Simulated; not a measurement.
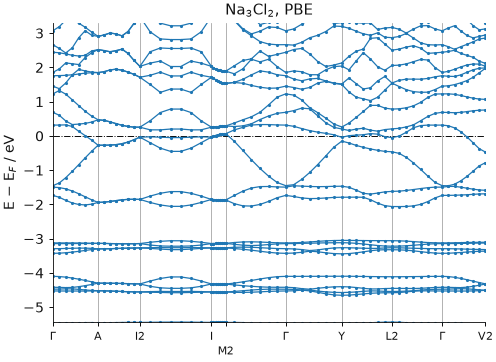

Band structure. Energies are counted from the Fermi level. The path runs straight from each named point to the next.

System: Na3Cl2, space group C2/c, 10 atoms in the cell, a structure borrowed from another compound, cell charge −1 e.

```cif
data_structure
_symmetry_space_group_name_H-M 'C2/c'
_symmetry_Int_Tables_number 15
_cell_length_a 10.5144
_cell_length_b 10.9167
_cell_length_c 7.6637
_cell_angle_alpha 90.000
_cell_angle_beta 118.123
_cell_angle_gamma 90.000
_cell_volume 775.81
loop_
_atom_site_label
_atom_site_type_symbol
_atom_site_symmetry_multiplicity
_atom_site_Wyckoff_symbol
_atom_site_fract_x
_atom_site_fract_y
_atom_site_fract_z
_atom_site_occupancy
Cl1 Cl 8 f 0.76470 0.80510 0.87470 1
Na1 Na 4 b 0.50000 0.00000 0.50000 1
Na2 Na 8 f 0.15140 0.10820 0.49660 1
```

Method: DFT with PBE, PAW plane waves, no spin polarisation, 4×4×4 k mesh, Fermi-Dirac smearing of 0.012 eV.

Question: Does this material conduct, going by its bands?

Answer: A metal: bands cross the Fermi level along this path.

Question: Which levels at Γ lie nearest to the Fermi level?

Answer: At Γ the nearest levels lie 1.45 eV below and 0.32 eV above the Fermi level.

The structure was built from a prototype or by substitution, so it need not be a known phase. The electron count is odd and the run has no spin polarisation, so a magnetic state may lie lower. The atoms aren't at rest in this cell (largest force 4.3 eV/Å), so the relaxed material can differ. The cell carries a charge of -1 e on a uniform background.

Time and hardware: the run behind this (10 atoms in its input) took 2.3 min of wall time on one thread of Arm Neoverse V1, with a peak memory of 1 GiB. Command: `dft run input.yaml --threads 1 --pin off --max-ram 2560MiB --backend cpu --events-out ev --progress --plain --runs-dir out`. The host was shared, and the program was a development build.
